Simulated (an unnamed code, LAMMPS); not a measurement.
The Lowdin charge (valence less population) computed for liquid dimethoxyethane at 320 K.

Computed with the unnamed code: Kohn-Sham DFT, PBE+D4, PAW (set soft_2), plane waves. Run with cutoff 420 eV, 1×1×1 k-mesh, fixed occupations, threads 4, repeats 1×1×1. One k-point samples the zone, so gaps and level spacings can miss the band edges. The program's warnings: xc potential rough in thin density. The pressure of a single frame lacks the kinetic term.

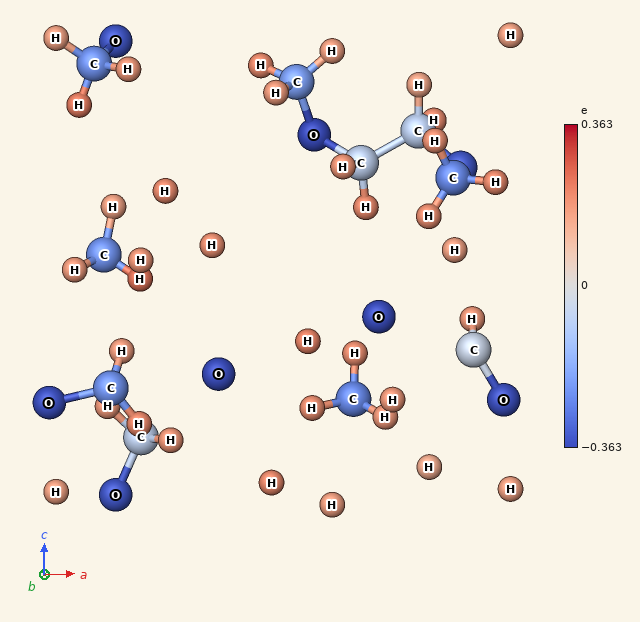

Atoms coloured by Lowdin charge (valence less population). Drawn is a slice 4 Å thick, seen along the normal of the ac plane. Bonds to atoms that aren't drawn are left out.

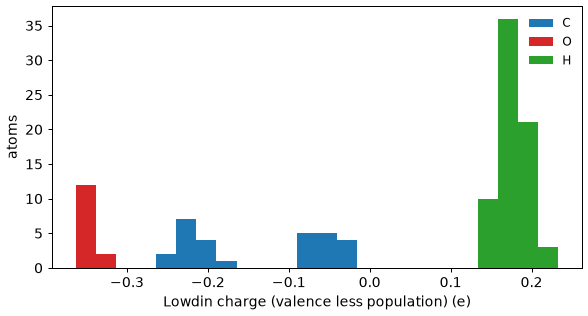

Lowdin charge (valence less population) as a stacked histogram.

Question: What does this show?

Of the Lowdin charge (valence less population) by atom, the largest in size is -0.363 e, on O21; means by element: C -0.137, O -0.347, H 0.178. Electrons move towards the most electronegative element, O, which turns negative.

These charges lack the spilled electrons, 0.034 e an atom on average. Lowdin charge (valence less population) by element, in e:

| element | atoms | mean | spread (r.m.s.) | least | largest |
| --- | --- | --- | --- | --- | --- |
| C | 28 | -0.137 | 0.087 | -0.247 | -0.022 |
| O | 14 | -0.347 | 0.011 | -0.363 | -0.325 |
| H | 70 | 0.178 | 0.018 | 0.135 | 0.233 |

The atoms farthest from the mean of their element:

| atom | x, y, z (Å) | Lowdin charge (valence less population) (e) |
| --- | --- | --- |
| C19 | 8.56, 8.20, 1.23 | -0.022 |
| C6 | 9.23, 3.77, 7.59 | -0.247 |
| C17 | 7.11, 6.78, 2.15 | -0.247 |
| C99 | 2.61, 10.01, 6.78 | -0.029 |
| C100 | 2.04, 0.76, 6.73 | -0.031 |
| C84 | 3.06, 7.77, 1.68 | -0.038 |
| C102 | 2.70, 3.00, 6.38 | -0.234 |
| C81 | 0.96, 5.68, 10.15 | -0.233 |

Measured cost of this study's runs, whether or not they are used above (H5C2O, 112 atoms), on shared hosts:

| program | run | level | k-mesh | cutoff | hardware | runs | wall time |
| --- | --- | --- | --- | --- | --- | --- | --- |
| unnamed code | SCF and DOS | PBE+D4 | 1×1×1 | 420 eV | 4 threads of Arm Neoverse V2 | 1 | 11 s |
| unnamed code | SCF | PBE+D4, medium-accuracy support functions | 1×1×1 | 464 eV | 4 threads of Arm Neoverse V2 | 4 | 46 s to 2.2 min each |
| unnamed code | SCF | PBE+D4, low-accuracy support functions | 1×1×1 | 420 eV | 4 threads of Arm Neoverse V2 | 1 | 50 s |
| unnamed code | SCF | PBE+D4, high-accuracy support functions | 1×1×1 | 631 eV | 4 threads of Arm Neoverse V2 | 1 | 4.2 min |
| unnamed code | SCF (altered settings) | PBE+D4, medium-accuracy support functions | 1×1×1 | 464 eV | 4 threads of Arm Neoverse V2 | 3 | 26 to 38 s each |
| unnamed code | SCF and DOS | PBE+D3(BJ) | 1×1×1 | 420 eV | 4 threads of Arm Neoverse V2 | 1 | 8.4 s |

[Hosts, paths, dates, database ids (printed as entryN), source tags and the programs' standing remarks are cut or masked in the printed files.]
